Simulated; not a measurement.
# Scatterers in a linear Ti chain, part 5 of 6

Which defect blocks the current most, and in which spin?

DFT PBE, plane waves, PAW; relaxation of a chain's period (the session's first sound run).

So far, conductance of the junction (G₀): step 4 (transmission between the leads, 12 atoms, defect one atom moved sideways, not …) 1.88; step 7 (transmission between the leads, 13 atoms, defect H placed at the side, bridge …) 0.608.

## (9) Relaxation of the scattering region, 12 atoms, defect one Ti replaced by Rh

This step: DFT PBE, plane waves, PAW; relaxation of a junction in a chain, ends held.

System of this step: linear Ti chain, one Ti replaced by Rh. The cell holds 12 atoms: 11 Ti and 1 Rh. Cell: a = 7.500 Å, b = 7.500 Å, c = 31.245 Å, α = 90.0°, β = 90.0°, γ = 90.0°. Regions: held atoms, 7 atoms (7 Ti); free atoms, 5 atoms (4 Ti and 1 Rh). Vacuum lies along a and b. The structure's axis is c.

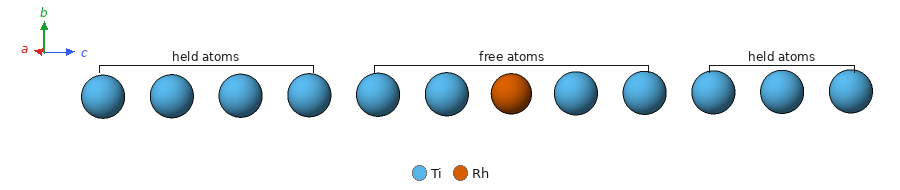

The cell of this step (titanium blue, rhodium orange).

5 atoms at the defect are free to relax, while 7 stay where the perfect chain has them, so that the ends still repeat as a lead.

input.yaml

```yaml
crystal:
  lattice:
    - [7.5, 0.0, 0.0]
    - [0.0, 7.5, 0.0]
    - [0.0, 0.0, 31.2448978395]
  atoms:
    - { symbol: Ti, position: [0.5, 0.5, 0.0], spin: 1.94 }
    - { symbol: Ti, position: [0.5, 0.5, 0.084197474], spin: 1.94 }
    - { symbol: Ti, position: [0.5, 0.5, 0.168394949], spin: 1.94 }
    - { symbol: Ti, position: [0.5, 0.5, 0.252592423], spin: 1.94 }
    - { symbol: Ti, position: [0.5, 0.5, 0.336789898], spin: 1.94 }
    - { symbol: Ti, position: [0.5, 0.5, 0.420987372], spin: 1.94 }
    - { symbol: Rh, position: [0.5, 0.5, 0.5], spin: 1.0 }
    - { symbol: Ti, position: [0.5, 0.5, 0.579012628], spin: 1.94 }
    - { symbol: Ti, position: [0.5, 0.5, 0.663210102], spin: 1.94 }
    - { symbol: Ti, position: [0.5, 0.5, 0.747407577], spin: 1.94 }
    - { symbol: Ti, position: [0.5, 0.5, 0.831605051], spin: 1.94 }
    - { symbol: Ti, position: [0.5, 0.5, 0.915802526], spin: 1.94 }
magnetization:
  spin_polarized: true
kpoints:
  mp_grid: { grid: [1, 1, 2] }
scf:
  occupations: { method: fermi_dirac, width: 0.05 }
hamiltonian:
  xc: pbe
relax:
  constraints: [{ sites: [0, 1, 2, 3, 9, 10, 11] }]
  f_tol: 0.03
  max_steps: 40
```

Started as:

```bash
> dft run input.yaml --threads 4 --pin off --max-ram 8192MiB --backend cpu --events-out ev --progress --plain --runs-dir out
```

Numbers of over 12 decimals in the logs are rounded to 6 here.

What it wrote:

```text
[...]
Crystal: 12 atoms, lattice volume = 1757.526 Å³
Basis set: ecut = 420 eV, 34401 PW (Γ), exchange–correlation on 108×108×432 points (8 copies of the dense FFT grid, shifted against one another)
Bands: 103, of which v1, the nominal top of the filled ones, is band 75 counted from 1 (74 counted from 0)
Symmetry: 16 space group operations
[...]
k-points: 2
[...]
Starting moments: Σ|m| = 22.34 μB on 12 of 12 sites
[...]
SCF iter   1: F=—  HF=-33851.129567 eV  |F-HF|=—  |Δ(HF+E_count)|=         —  Δρ=1.18e-2 (↑1.10e-2 ↓1.18e-2)  dr2=1.89e1  dr2_m=2.80e-1  M=23.304 μB ∫|m|=23.316 μB  β_m=0.30  ethr=3.10e-3  ⟨swp⟩=7.8  Hψ=1489  notcnv=0
[...]
SCF iter  21: F=-33857.363337 eV  HF=-33857.363337 eV  |F-HF|=1.90e-7  |Δ(HF+E_count)|=   3.28e-6  Δρ=3.48e-6 (↑3.48e-6 ↓8.95e-7)  dr2=3.16e-7  dr2_m=5.58e-8  M=31.441 μB ∫|m|=32.662 μB  ethr=1.16e-9  ⟨swp⟩=1.5  Hψ=1296  notcnv=0
[...]
SCF 1 converged in 21 iterations: F = -33857.363337 eV  dr2 = 3.16e-7
[...]
relax step   1: F+E_penalty+E_count = -33857.36333718 eV  Δ(F+E_penalty+E_count) = +0.000e0 eV  max|allowed force component| = 1.436e0 eV/Å  Δτ_max = 0.0000 Å  (21 SCF iters, dr2 threshold 2.25e-5 eV, accepted)
[...]
SCF iter   7: F=-33857.831989 eV  HF=-33857.832005 eV  |F-HF|=1.64e-5  |Δ(HF+E_count)|=   8.07e-5  Δρ=3.28e-5 (↑3.28e-5 ↓1.48e-5)  dr2=4.56e-5  dr2_m=4.88e-6  M=31.262 μB ∫|m|=31.976 μB  ethr=6.29e-8  ⟨swp⟩=3.0  Hψ=1419  notcnv=0
the starting moments were not kept: 1 of 12 ended reversed and 11 kept their direction, counting a site from 0.1 μB. The largest reversed, site 6 (counted from 0, in the order of the report's site_moments_mub), started with +1.0 μB and closes at -3.0e-1 μB in its sphere.
SCF 2 converged in 7 iterations: F = -33857.831989 eV  dr2 = 4.56e-5
relax step   2: F+E_penalty+E_count = -33857.83198871 eV  Δ(F+E_penalty+E_count) = -4.687e-1 eV  max|allowed force component| = 3.951e-1 eV/Å  Δτ_max = 0.1884 Å  (7 SCF iters, dr2 threshold 1.00e-4 eV, accepted)
SCF iter   1: F=—  HF=-33857.814334 eV  |F-HF|=—  |Δ(HF+E_count)|=         —  Δρ=1.96e-3 (↑1.96e-3 ↓1.00e-3)  dr2=1.14e-1  dr2_m=2.85e-2  M=31.208 μB ∫|m|=31.819 μB  β_m=0.30  ethr=6.36e-4  ⟨swp⟩=4.2  Hψ=896  notcnv=0  defer=18
[...]
SCF iter   8: F=-33857.864154 eV  HF=-33857.864156 eV  |F-HF|=1.86e-6  |Δ(HF+E_count)|=   9.47e-6  Δρ=1.12e-5 (↑1.12e-5 ↓3.86e-6)  dr2=3.27e-6  dr2_m=6.86e-7  M=31.198 μB ∫|m|=31.780 μB  ethr=3.93e-9  ⟨swp⟩=2.5  Hψ=1329  notcnv=0
[...]
SCF 3 converged in 8 iterations: F = -33857.864154 eV  dr2 = 3.27e-6
relax step   3: F+E_penalty+E_count = -33857.86415398 eV  Δ(F+E_penalty+E_count) = -3.217e-2 eV  max|allowed force component| = 2.971e-1 eV/Å  Δτ_max = 0.0759 Å  (8 SCF iters, dr2 threshold 9.76e-6 eV, accepted)
[...]
relax step   4: F+E_penalty+E_count = -33857.87851106 eV  Δ(F+E_penalty+E_count) = -1.436e-2 eV  max|allowed force component| = 1.762e-1 eV/Å  Δτ_max = 0.0251 Å  (7 SCF iters, dr2 threshold 6.68e-6 eV, accepted)
[...]
relax step   5: F+E_penalty+E_count = -33857.90359455 eV  Δ(F+E_penalty+E_count) = -2.508e-2 eV  max|allowed force component| = 4.084e-1 eV/Å  Δτ_max = 0.1981 Å  (12 SCF iters, dr2 threshold 1.09e-5 eV, accepted)
[...]
relax step   6: F+E_penalty+E_count = -33857.91728784 eV  Δ(F+E_penalty+E_count) = -1.369e-2 eV  max|allowed force component| = 5.987e-2 eV/Å  Δτ_max = 0.0637 Å  (10 SCF iters, dr2 threshold 5.87e-5 eV, accepted)
SCF iter   1: F=—  HF=-33857.906920 eV  |F-HF|=—  |Δ(HF+E_count)|=         —  Δρ=1.08e-3 (↑1.08e-3 ↓4.45e-4)  dr2=4.41e-2  dr2_m=6.91e-3  M=31.265 μB ∫|m|=31.591 μB  β_m=0.30  ethr=6.48e-4  ⟨swp⟩=3.8  Hψ=774  notcnv=0  defer=18
[...]
SCF iter  13: F=-33857.919469 eV  HF=-33857.919469 eV  |F-HF|=7.51e-9  |Δ(HF+E_count)|=   1.99e-8  Δρ=5.87e-7 (↑5.87e-7 ↓2.09e-7)  dr2=1.22e-8  dr2_m=1.68e-9  M=31.238 μB ∫|m|=31.552 μB  ethr=2.59e-11  ⟨swp⟩=2.0  Hψ=1299  notcnv=0
[...]
SCF 7 converged in 13 iterations: F = -33857.919469 eV  dr2 = 1.22e-8
relax step   7: F+E_penalty+E_count = -33857.91946937 eV  Δ(F+E_penalty+E_count) = -2.182e-3 eV  max|allowed force component| = 1.584e-2 eV/Å  Δτ_max = 0.0460 Å  (13 SCF iters, accepted)
NSCF: frozen V_eff on 2 k-points
[...]
SCF converged after 13 iterations
Magnetization: 31.2383 μB (90.1191 up, 58.8809 down)
Absolute magnetization: 31.5524 μB (∫|ρ↑−ρ↓|, with the PAW one-centre terms)
[...]
Per-site moments (μB) at R_I (Å): [(1.939848, 1.085181), (1.940580, 1.085181), (1.922121, 1.085181), (1.933615, 1.085181), (1.813972, 0.997936), (1.321708, 0.927761), (-0.122477, 0.927761), (1.321708, 0.927761), (1.813972, 0.997936), (1.933615, 1.085181), (1.922121, 1.085181), (1.940580, 1.085181)]
Free energy (F): -33857.919469 eV
[...]
Internal energy: -33857.721135 eV  (E = F + TS)
E sigma→0 (E₀):  -33857.820302 eV
Entropy (-TS):   -0.198334 eV (-16.528 meV/atom)
Fermi energy:    -1.321219 eV
[...]
--- Forces (eV/Å), atoms counted from 1 ---
  atom   1  Ti     0.00000000     0.00000000     0.00000000
  atom   2  Ti     0.00000000     0.00000000    -0.02255519
  atom   3  Ti     0.00000000     0.00000000     0.46768457
  atom   4  Ti     0.00000000     0.00000000    -0.19522602
  atom   5  Ti     0.00000000    -0.00000000    -0.01367745
  atom   6  Ti    -0.00000000    -0.00000000    -0.01584040
  atom   7  Rh    -0.00000000     0.00000000     0.00000000
  atom   8  Ti    -0.00000000     0.00000000     0.01584040
  atom   9  Ti     0.00000000    -0.00000000     0.01367745
  atom  10  Ti     0.00000000     0.00000000     0.19522602
  atom  11  Ti    -0.00000000    -0.00000000    -0.46768457
  atom  12  Ti     0.00000000    -0.00000000     0.02255519
  max |Σ_I F_I| component: 1.73e-17 eV/Å
--- Band table (eV) ---
  k-point 0 ↑: bands = [... 71 lower, -2.0759, -2.0759, -1.9276, -1.8175, -1.8175, -1.7210, -1.6926, -1.6636, ... 24 higher]
  k-point 1 ↑: bands = [... 71 lower, -2.1821, -1.9433, -1.9310, -1.8020, -1.7693, -1.7693, -1.7352, -1.7244, ... 24 higher]
  k-point 0 ↓: bands = [... 71 lower, -0.4786, -0.2820, -0.2820, -0.2057, -0.1751, -0.0826, -0.0826, -0.0114, ... 24 higher]
  k-point 1 ↓: bands = [... 71 lower, -0.4690, -0.3827, -0.3827, -0.2702, -0.2211, -0.0153, 0.0075, 0.0223, ... 24 higher]
--- Relaxed structure (7 steps of the walk, 7 accepted, 0 SCFs on fresh bases) ---
  F+E_penalty+E_count = -33857.91946937 eV   max|allowed force component| = 1.584e-2 eV/Å
  atoms:
    - { symbol: Ti, position: [0.5, 0.5, 0.0] }
    - { symbol: Ti, position: [0.5, 0.5, 0.084197474] }
    - { symbol: Ti, position: [0.5, 0.5, 0.168394949] }
    - { symbol: Ti, position: [0.5, 0.5, 0.252592423] }
    - { symbol: Ti, position: [0.5, 0.5, 0.350588] }
    - { symbol: Ti, position: [0.5, 0.5, 0.428016] }
    - { symbol: Rh, position: [0.5, 0.5, 0.5] }
    - { symbol: Ti, position: [0.5, 0.5, 0.571984] }
    - { symbol: Ti, position: [0.5, 0.5, 0.649412] }
    - { symbol: Ti, position: [0.5, 0.5, 0.747407577] }
    - { symbol: Ti, position: [0.5, 0.5, 0.831605051] }
    - { symbol: Ti, position: [0.5, 0.5, 0.915802526] }
```

Run time: 1.7 min. Hardware: 4 threads of Intel Xeon Platinum 8488C (Sapphire Rapids), shared host; peak memory 3.5 GiB; 5.9 min of CPU time.

Relaxation path:

```tsv
step	energy less that of the first step (eV)	largest force component (eV/Å)
1	0.0000	1.4362
2	-0.4687	0.3951
3	-0.5008	0.2971
4	-0.5152	0.1762
5	-0.5403	0.4084
6	-0.5540	0.0599
7	-0.5561	0.0158
```

The run keeps the 16 symmetry operations that it works with, so distortions that break them were not tested.

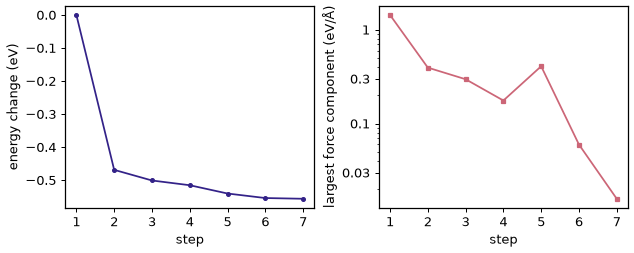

Energy and largest force along the relaxation.

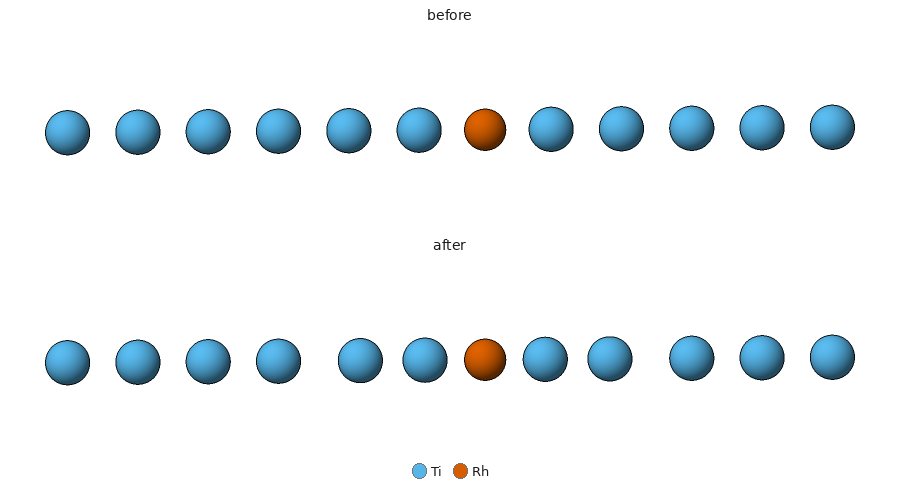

Before and after, at one scale.

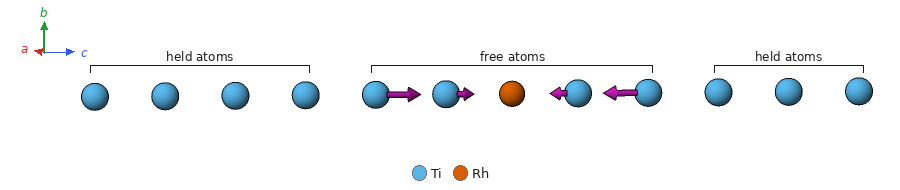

Displacements in the relaxation, exaggerated; the longest in the cell stands for 0.43 Å.

The atoms that moved most (Å):

```tsv
atom	dx	dy	dz	length
Ti9	0.000	0.000	-0.431	0.431
Ti5	0.000	0.000	0.431	0.431
Ti6	0.000	0.000	0.220	0.220
Ti8	0.000	0.000	-0.220	0.220
```

Numbers from this step:

- energy at zero smearing: -33857.8203 eV
- total moment: 31.24 μB
- absolute moment: 31.55 μB

Site moment by atom:

```tsv
atom	site moment (μB)
Ti1	1.94
Ti2	1.94
Ti3	1.92
Ti4	1.93
Ti5	1.81
Ti6	1.32
Rh7	-0.12
Ti8	1.32
Ti9	1.81
Ti10	1.93
Ti11	1.92
Ti12	1.94
```

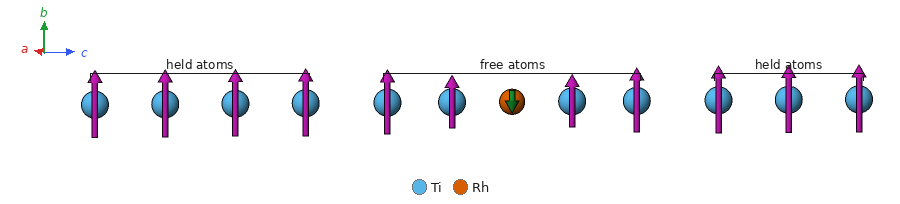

Site moment as arrows, the longest 1.94 μB. Up and down stand for the sign. Arrows give size and sign along the axis of quantisation, drawn up and down the page. Each arrow also spans its atom, so small moments look longer than they are. The two directions have two colours.

The largest force component on a free atom ends at 0.016 eV/Å, under the limit of 0.03. Rh ends nearest to Ti at 2.25 Å and Ti at 2.25 Å; its sphere holds -0.12 μB.

## (10) Transmission between the leads, 12 atoms, defect one Ti replaced by Rh

This step: DFT PBE, plane waves, PAW; transmission of a junction in a chain.

The transmission is computed for this geometry in the same way.

input.yaml

```yaml
crystal:
  lattice:
    - [7.5, 0.0, 0.0]
    - [0.0, 7.5, 0.0]
    - [0.0, 0.0, 31.2448978395]
  atoms:
    - { symbol: Ti, position: [0.5, 0.5, 0.0], spin: 1.94 }
    - { symbol: Ti, position: [0.5, 0.5, 0.084197474], spin: 1.94 }
    - { symbol: Ti, position: [0.5, 0.5, 0.168394949], spin: 1.94 }
    - { symbol: Ti, position: [0.5, 0.5, 0.252592423], spin: 1.94 }
    - { symbol: Ti, position: [0.5, 0.5, 0.3505881917], spin: 1.81 }
    - { symbol: Ti, position: [0.5, 0.5, 0.4280164912], spin: 1.32 }
    - { symbol: Rh, position: [0.5, 0.5, 0.5], spin: -0.12 }
    - { symbol: Ti, position: [0.5, 0.5, 0.5719835088], spin: 1.32 }
    - { symbol: Ti, position: [0.5, 0.5, 0.6494118083], spin: 1.81 }
    - { symbol: Ti, position: [0.5, 0.5, 0.747407577], spin: 1.94 }
    - { symbol: Ti, position: [0.5, 0.5, 0.831605051], spin: 1.94 }
    - { symbol: Ti, position: [0.5, 0.5, 0.915802526], spin: 1.94 }
magnetization:
  spin_polarized: true
kpoints:
  mp_grid: { grid: [1, 1, 4] }
scf:
  occupations: { method: fermi_dirac, width: 0.05 }
hamiltonian:
  xc: pbe
output:
  transmission:
    e_range: [-2, 2]
    de: 0.035
    kmesh: [1, 1]
    reduced_basis: true
    leads: [[11, 0]]
  dos: { projected: true, e_range: [-4, 3] }
  write_potential: true
  write_density: true
  volumetric_format: npy
```

What it wrote:

```text
[...]
Crystal: 12 atoms, lattice volume = 1757.526 Å³
Basis set: ecut = 420 eV, 34401 PW (Γ)
Bands: 102, of which v1, the nominal top of the filled ones, is band 75 counted from 1 (74 counted from 0)
Symmetry: 16 space group operations
[...]
k-points: 3 of 4
[...]
Starting moments: Σ|m| = 19.96 μB on 12 of 12 sites
[...]
SCF iter   1: F=—  HF=-33851.387324 eV  |F-HF|=—  |Δ(HF+E_count)|=         —  Δρ=1.57e-2 (↑1.57e-2 ↓1.08e-2)  dr2=2.25e1  dr2_m=8.79e-1  M=24.005 μB ∫|m|=24.223 μB  β_m=0.30  ethr=3.10e-3  ⟨swp⟩=8.0  Hψ=2374  notcnv=0
[...]
SCF iter  19: F=-33857.772870 eV  HF=-33857.772870 eV  |F-HF|=2.73e-8  |Δ(HF+E_count)|=   2.22e-6  Δρ=7.78e-7 (↑7.78e-7 ↓3.59e-7)  dr2=3.33e-8  dr2_m=2.39e-9  M=26.740 μB ∫|m|=27.173 μB  ethr=2.68e-11  ⟨swp⟩=14.2  Hψ=3177  notcnv=0
SCF 1 converged in 19 iterations: F = -33857.772870 eV  dr2 = 3.33e-8
[...]
transmission: 80 of 480 steps passed
transmission: 120 of 480 steps passed
[...]
transmission: 480 of 480 steps passed
[...]
SCF iter   8: F=—  HF=-33857.943750 eV  |F-HF|=—  |Δ(HF+E_count)|=   7.54e-7  Δρ=1.30e-5 (↑1.30e-5 ↓1.02e-6)  dr2=1.01e-5  dr2_m=6.40e-7  M=31.101 μB ∫|m|=31.414 μB  ethr=1.75e-8  ⟨swp⟩=1.3  Hψ=1346  notcnv=0
this SCF's setup event announced max_iter 8: a cap that the engine derives, which gives way to 181 iterations because this look along open shells stands lower than the state that it set out from. From here on the SCF can send more iterations than it announced.
SCF iter   9: F=—  HF=-33857.943750 eV  |F-HF|=—  |Δ(HF+E_count)|=   1.08e-7  Δρ=1.36e-5 (↑1.36e-5 ↓7.02e-7)  dr2=9.84e-6  dr2_m=7.02e-7  M=31.101 μB ∫|m|=31.414 μB  ethr=7.72e-9  ⟨swp⟩=1.2  Hψ=1347  notcnv=0
[...]
SCF iter  14: F=-33857.943750 eV  HF=-33857.943750 eV  |F-HF|=8.99e-9  |Δ(HF+E_count)|=  1.09e-10  Δρ=3.83e-7 (↑3.83e-7 ↓2.37e-8)  dr2=9.44e-9  dr2_m=5.46e-10  M=31.101 μB ∫|m|=31.414 μB  ethr=4.25e-12  ⟨swp⟩=1.8  Hψ=1381  notcnv=0
SCF 2 converged in 14 iterations: F = -33857.943750 eV  dr2 = 9.44e-9
[...]
SCF iter   2: F=-33857.943750 eV  HF=-33857.943750 eV  |F-HF|=6.03e-9  |Δ(HF+E_count)|=  2.76e-10  Δρ=2.36e-7 (↑2.36e-7 ↓6.53e-8)  dr2=6.27e-9  dr2_m=1.31e-10  M=31.101 μB ∫|m|=31.414 μB  ethr=7.19e-12  ⟨swp⟩=2.0  Hψ=699  notcnv=0
SCF 3 converged in 2 iterations: F = -33857.943750 eV  dr2 = 6.27e-9
transmission: 80 of 480 steps passed
transmission: 120 of 480 steps passed
[...]
transmission: 480 of 480 steps passed
[...]
SCF converged after 2 iterations
Magnetization: 31.1007 μB (90.0503 up, 58.9497 down)
Absolute magnetization: 31.4138 μB (∫|ρ↑−ρ↓|, with the PAW one-centre terms)
[...]
Per-site moments (μB) at R_I (Å): [(1.939334, 1.085181), (1.937468, 1.085181), (1.920565, 1.085181), (1.930754, 1.085181), (1.812332, 0.997936), (1.317334, 0.927761), (-0.120112, 0.927761), (1.317334, 0.927761), (1.812332, 0.997936), (1.930754, 1.085181), (1.920565, 1.085181), (1.937468, 1.085181)]
Free energy (F): -33857.943750 eV
[...]
Internal energy: -33857.765899 eV  (E = F + TS)
E sigma→0 (E₀):  -33857.854824 eV
Entropy (-TS):   -0.177851 eV (-14.821 meV/atom)
Fermi energy:    -1.317445 eV
[...]
--- Band table (eV; the first three rows and the last of 6) ---
  k-point 0 ↑: bands = [... 71 lower, -2.0719, -2.0719, -1.9222, -1.8189, -1.8189, -1.7196, -1.6898, -1.6621, ... 23 higher]
  k-point 1 ↑: bands = [... 71 lower, -2.1115, -2.1115, -1.8734, -1.7933, -1.7933, -1.7213, -1.6850, -1.6730, ... 23 higher]
  k-point 2 ↑: bands = [... 71 lower, -2.1778, -1.9397, -1.9267, -1.7962, -1.7697, -1.7697, -1.7311, -1.7228, ... 23 higher]
  k-point 2 ↓: bands = [... 71 lower, -0.4716, -0.3853, -0.3853, -0.2757, -0.2282, -0.0174, 0.0046, 0.0178, ... 23 higher]
--- Transmission ---
  basis      : 497 plane waves across, 40 finite elements along
  points     : 1, standing for a mesh of 1 x 1
[...]
filled         : 88.6 meV under the level at which it is neutral
    channels       : 6.000000e0 up, 1.000000e0 down
[...]
junction   : crystal 0 to crystal 0, 0.62 to 29.23 Å
    transmission   : 1.130434e0 up, 7.155097e-1 down
[...]
conductance    : 1.2808e14 S/m² at 300 K (1.2856e14 on every other energy)
[...]
resistance     : 3.6306e-3 Ω µm² beyond half of each lead's own
```

It took 7.2 min on 4 threads; peak memory 4.4 GiB.

Numbers from this step:

* energy at zero smearing: -33857.8548 eV
* total moment: 31.10 μB
* absolute moment: 31.41 μB
* transmission at the energy nearest the Fermi level, spin up: 1.130
* transmission at the energy nearest the Fermi level, spin down: 0.7155
* step of the lead's Hamiltonian: 74.7 meV
* conductance of the junction: 0.9298 G₀

The transmission by energy, zero at the Fermi level:

```tsv
energy (eV)	spin up	spin down
-2.000	0.494	0
-1.790	0.00156	0.00659
-1.615	0.0904	0.0455
-1.405	0.462	0.00298
-1.370	1.46	0.0244
-1.195	0.675	0.652
-0.985	1.83	0.893
-0.845	3.16	0.681
-0.810	2.56	0.644
-0.600	1.34	0.524
-0.390	2.00	0.517
-0.215	1.27	0.573
-0.005	1.13	0.716
0.205	1.22	0.906
0.415	1.74	1.11
0.590	3.94	1.75
0.800	2.37	3.57
1.010	0.865	1.86
1.185	0.821	1.47
1.395	0.898	2.48
1.605	0.965	2.57
1.815	2.35	2.87
```

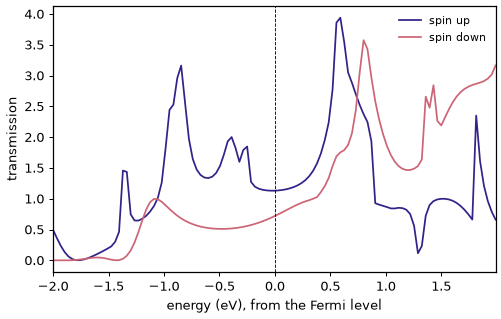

Transmission against energy.

Table of open channels of the lead by energy, zero at the Fermi level:

```tsv
energy (eV)	spin up	spin down
-2.0000	1	0
-1.7550	1	1
-1.5100	1	1
-1.2650	3	1
-0.9850	4	1
-0.7400	4	1
-0.4950	5	1
-0.2500	5	1
-0.0050	6	1
0.2400	6	1
0.4850	5	4
0.7650	5	4
1.0100	2	4
1.2550	1	5
1.5000	1	5
1.7450	1	6
```

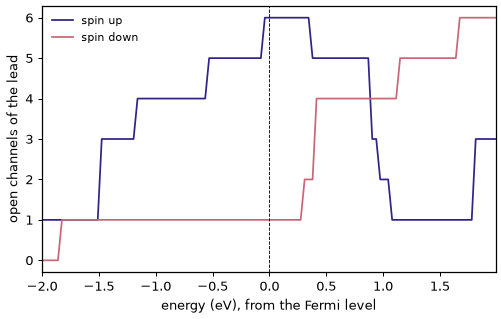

Open channels of the lead, plotted against energy.

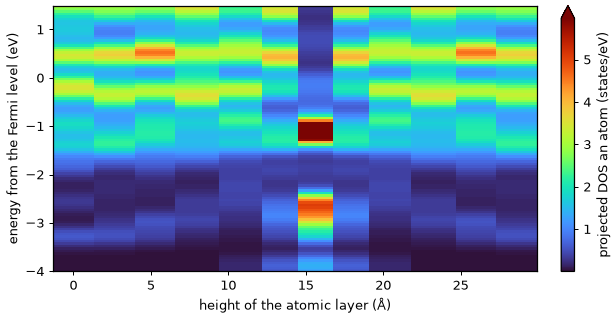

Projected DOS an atom over height of the atomic layer and energy from the Fermi level. Layers: Ti Ti Ti Ti Ti Ti Rh Ti Ti Ti Ti Ti (hydrogen named only where alone); broadened by a Gaussian of 0.15 eV, since few k-points sample the long cell.

The conductance is 0.930 G₀, with 6 spin-up and 1 spin-down channels open in the lead. The lead's Hamiltonian steps by 74.7 meV, which the program calls too much for a lead. The largest term of the program's error estimate is 7 %.

[end of part 5 of 6]

[Logs are printed without paths, hosts, clocks, repeated set-up lines and the standing remarks that a program may print on its own settings, such as how far it seeks lower states.]

[Hosts, paths, dates, database ids (printed as entryN), source tags and the programs' standing remarks are cut or masked in the printed files.]
